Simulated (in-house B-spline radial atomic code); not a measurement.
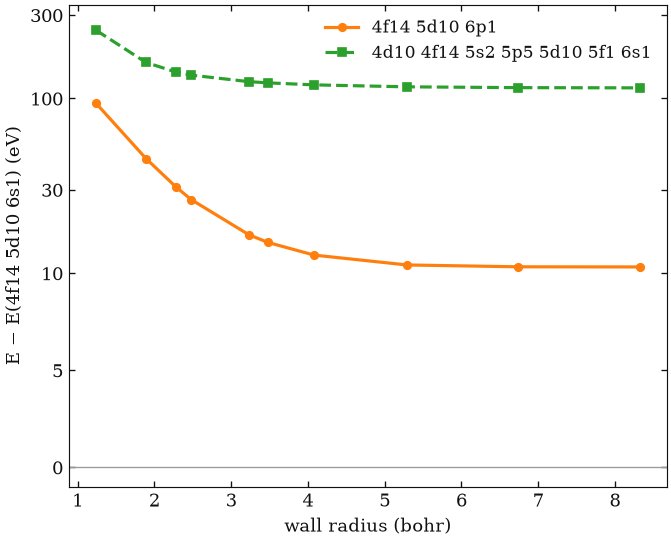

Pb³⁺ (Z = 82, 79 electrons) in the configuration [Xe] 4f14 5d10 6s1 (high spin). It is put inside a hard spherical wall of varying radius. Computed with an in-house B-spline radial code: scalar-relativistic (spin-free one-electron X2C) Hartree-Fock, spin-polarised, average of configuration, Fermi nucleus, hard spherical wall, basis-set limit. The plot shows the energy of other fillings against the starting one at the same radius, on a scale that is linear within ±10 eV and logarithmic beyond.

Q: Which of the fillings is lower at each radius?

A: Against 4f14 5d10 6s1: 4f14 5d10 6p1 lies 10.9 eV above it at 8.32 bohr and never crosses it, ending at 93.8 eV at 1.24 bohr; 4d10 4f14 5s2 5p5 5d10 5f1 6s1 lies 115.0 eV above it at 8.32 bohr and never crosses it, ending at 245.7 eV at 1.24 bohr. At the tightest wall the lowest of the fillings run is 4f14 5d10 6s1; others weren't tried.

Time and hardware: 30 timed runs behind this took 0.22 to 0.38 s of wall time each (median 0.28 s), on one thread (processor not recorded).
